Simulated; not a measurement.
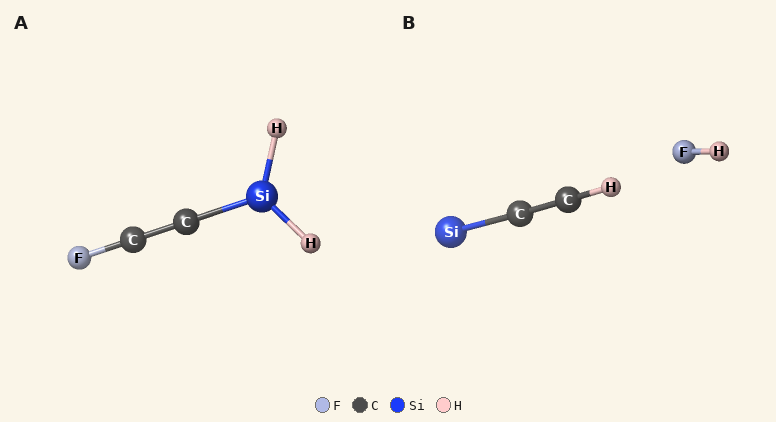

2 stationary structures of one formula. The species has charge +1 and is a spin singlet. Geometries: PBE0-D4/def2-TZVP. Electronic energies: PBE0-D4/def2-TZVP, without zero-point energy. No frequency run is at hand to confirm each as a minimum.

> Which structure is the most stable?

B is lowest; A lies 22.7 kJ/mol above it.

Give E(B) − E(A) in kJ/mol at these levels too: B3LYP-D4/def2-TZVPP; PBE-D4/def2-TZVPP; ωB97M-V/def2-TZVPP; RHF-CCSD(T) (frozen core)/def2-TZVPP; PBE0-D4/def2-TZVP; PBE0-D4/def2-TZVPP; r2SCAN-D4/def2-TZVPP.

| level | E(B) − E(A) (kJ/mol) |
| --- | --- |
| B3LYP-D4/def2-TZVPP | −49.6 |
| PBE-D4/def2-TZVPP | −29.8 |
| ωB97M-V/def2-TZVPP | −56.2 |
| RHF-CCSD(T) (frozen core)/def2-TZVPP | −65.1 |
| PBE0-D4/def2-TZVP | −22.7 |
| PBE0-D4/def2-TZVPP | −27.8 |
| r2SCAN-D4/def2-TZVPP | −15.7 |

Timing: 14 timed runs behind this (inputs of 6 atoms) took 1.3 to 23 s of wall time each (median 2.7 s), on 2 threads of Arm Neoverse V1. The hosts were shared with other jobs. The program was a development build.
